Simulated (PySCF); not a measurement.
# C3H7N (SMILES NC1CC1): BLYP/6-31G(d) (spherical functions)

What is the energy change on altering one bond length of C3H7N at BLYP/6-31G* (spherical functions)? The job is set up through a Python script.

The results are computed with PySCF 2.14.0.

1 further run of the same task is left out (set aside as unsound or not needed).

### 1 The molecule

C3H7N has 11 atoms, charge 0, and is taken as a singlet. SMILES: `NC1CC1`. The shape is that of a PBE0-D4/def2-TZVP optimisation. This is one conformer, not always the lowest.

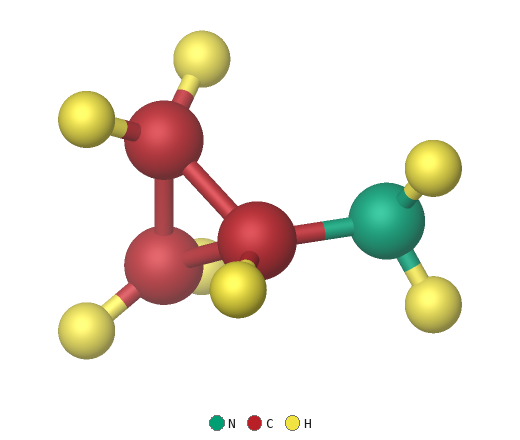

Viewed from a chosen angle; nitrogen teal, carbon red, hydrogen yellow.

### 2 The energy at BLYP/6-31G(d) (spherical functions)

Input file calc.py:

```python
from pyscf import gto, dft

mol = gto.Mole()
mol.atom = '''
N   -1.141310   0.922600  -0.439310
C    0.163770   0.489760  -0.037670
C    0.230400  -0.635790   0.944540
C    0.595180  -0.868230  -0.491310
H   -1.116440   1.351080  -1.356220
H   -1.514170   1.604590   0.209390
H    0.954840   1.235920   0.042510
H    1.020850  -0.627310   1.684370
H   -0.717670  -1.033510   1.283450
H    1.637360  -1.020160  -0.742340
H   -0.112810  -1.418930  -1.097410
'''
mol.basis = '6-31g*'
mol.max_memory = 1860
mol.verbose = 3
mol.build()

mf = dft.RKS(mol)
mf.xc = 'blyp'
mf.grids.level = 5
mf.conv_tol = 1e-10
mf.kernel()
if not mf.converged:
    mf = mf.newton().run(mf.mo_coeff, mf.mo_occ)

e_final = mf.e_tot
print('E = %.10f Eh' % e_final)
```

Started as:

```sh
$ OMP_NUM_THREADS=1 python calc.py
```

The log of the run:

```text
converged SCF energy = -173.13554943747
E = -173.1355494375 Eh
```

It took 16 s on 1 thread of Arm Neoverse V1, shared host; peak memory 0.36 GiB.

### 3 The distorted shape, same level

Input file run.py:

```python
from pyscf import gto, dft

mol = gto.M(
    atom=[
    ('N', (-1.259998, 0.810650, -0.451340)),
    ('C', (0.045082, 0.377810, -0.049700)),
    ('C', (0.111712, -0.747740, 0.932510)),
    ('C', (0.476492, -0.980180, -0.503340)),
    ('H', (-1.235128, 1.239130, -1.368250)),
    ('H', (-1.632858, 1.492640, 0.197360)),
    ('H', (0.954840, 1.235920, 0.042510)),
    ('H', (0.902162, -0.739260, 1.672340)),
    ('H', (-0.836358, -1.145460, 1.271420)),
    ('H', (1.518672, -1.132110, -0.754370)),
    ('H', (-0.231498, -1.530880, -1.109440)),
],
    verbose=3,
    basis='6-31g*',
    charge=0,
    max_memory=1860,
)

mf = dft.RKS(mol, xc='blyp')
mf.grids.level = 5
mf.conv_tol = 1e-10
mf.kernel()
if not mf.converged:
    mf = mf.newton().run(mf.mo_coeff, mf.mo_occ)

e_tot = mf.e_tot
print('Final energy', e_tot)
```

Started as:

```sh
$ OMP_NUM_THREADS=1 python run.py
```

The log of the run:

```text
converged SCF energy = -173.126651697131
Final energy -173.12665169713142
```

It took 16 s on 1 thread of Arm Neoverse V1, shared host; peak memory 0.36 GiB.

### 4 Results

At BLYP/6-31G* (spherical functions):

| quantity | value |
| --- | --- |
| first shape: total energy | -173.13555 Eh |
| first shape: dipole moment | 1.29 D |
| first shape: HOMO energy | -4.82 eV |
| first shape: LUMO energy | 1.87 eV |
| first shape: HOMO–LUMO gap | 6.69 eV |
| distorted shape: total energy | -173.12665 Eh |
| distorted shape: dipole moment | 1.08 D |
| distorted shape: HOMO energy | -4.90 eV |
| distorted shape: LUMO energy | 1.57 eV |
| distorted shape: HOMO–LUMO gap | 6.47 eV |
| energy change with the C2–H7 bond stretched from 1.090 to 1.254 Å | 0.242 eV |

With the C2–H7 bond stretched from 1.090 to 1.254 Å the energy rises by 0.24 eV (5.6 kcal/mol). The first shape isn't relaxed at this level, so the change isn't measured from a minimum. Mulliken charges (first shape) run from -0.67 on N1 to +0.28 on H5; they depend strongly on the basis.
